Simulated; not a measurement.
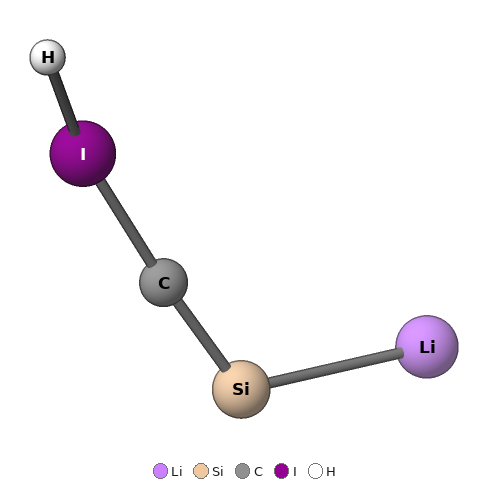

Starting geometry of the run.

The calculation was set up as follows.

```yaml
crystal:
  periodic: [false, false, false]
  atoms:
    - {symbol: Li, position_ang: [-1.291292, 1.909325, 1.788900]}
    - {symbol: Si, position_ang: [0.375699, 0.464075, 0.488864]}
    - {symbol: C, position_ang: [-0.121674, -0.668533, -0.674052]}
    - {symbol: I, position_ang: [-0.810596, -1.923762, -1.971273]}
    - {symbol: H, position_ang: [-1.384764, -3.412514, -2.557743]}
basis:
  gaussian: {orbitals: def2-SVP}
total_charge: 1
hamiltonian: {xc: pbe, dispersion: d4}
relax: {f_tol: 0.03, max_steps: 250}
```

It was started with:

```sh
dft run in.yaml --threads 2 --pin off --events-out ev --progress --plain --max-ram 4352MiB
```

What the program printed (its end):

```
mean field -17216.74312883 eV, -632.7036400568 hartree, gradient 1.0e-5 eV, S^2 0.000000; 1 other end points of the search recorded, 0 dependent functions left out
the calculation of the forces begins
reference -17216.74317302 eV, -632.7036416808 hartree; 24, 24 occupied and 48, 48 virtual orbitals, 864 factors
Total energy: -17216.88406294 eV, -632.7088192897 hartree
Atom 0 at    -1.653891     0.691847     0.723078 Å, force    -0.001738    -0.000264     0.000465 eV/Å
Atom 1 at     1.064660     0.152667     0.505110 Å, force     0.000764     0.000891    -0.000369 eV/Å
Atom 2 at    -0.252385    -0.381742    -0.428208 Å, force     0.002446     0.001081     0.000548 eV/Å
Atom 3 at    -0.937180    -1.298677    -2.140348 Å, force    -0.000504    -0.004361     0.002047 eV/Å
Atom 4 at    -1.453832    -2.795504    -1.584935 Å, force    -0.000968     0.002654    -0.002692 eV/Å
Dipole moment:    -0.829071     0.607852     0.926029 e Å
```

Run time: the calculation behind this (5 atoms in its input) took 32 s of wall time on 2 threads of Arm Neoverse V1. The host was shared, and the program was a development build.
